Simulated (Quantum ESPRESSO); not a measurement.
# Band gap under strain: 1T-SiO₂ monolayer

Runs of 1T-SiO₂ monolayer, by PBE in Quantum ESPRESSO; each point is a run of its own.

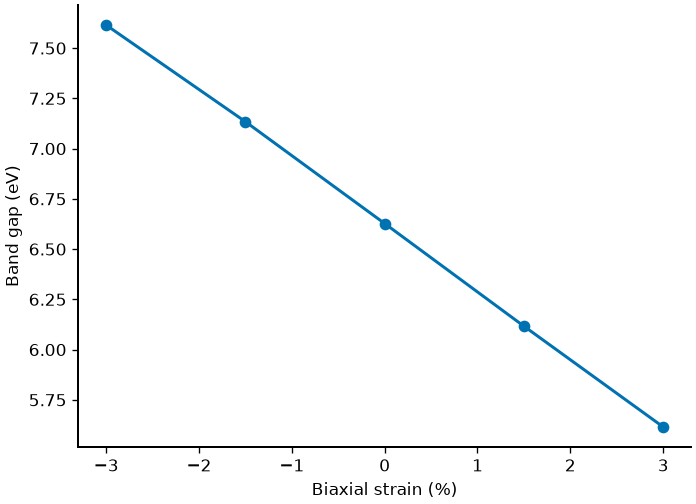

The gap is 6.63 eV in the starting cell, from which the strain counts, 7.61 eV at −3 % and 5.62 eV at +3 %. The gaps are taken between the mesh's k-points, so a finer mesh can make them a little smaller.

| Biaxial strain (%) | Band gap (eV) |
| --- | --- |
| −3 | 7.61 |
| −1.5 | 7.13 |
| 0 | 6.63 |
| 1.5 | 6.12 |
| 3 | 5.62 |

Values given without a source come from calculations.

Cost of the run (Quantum ESPRESSO, whole script of 5 runs, PBE, SiO2, k-mesh 18×18×1, cutoff 40 Ry): 3.9 min of wall time on 2 MPI ranks of Arm Neoverse V1, shared host.

[This study's Quantum ESPRESSO runs used version 7.5.]
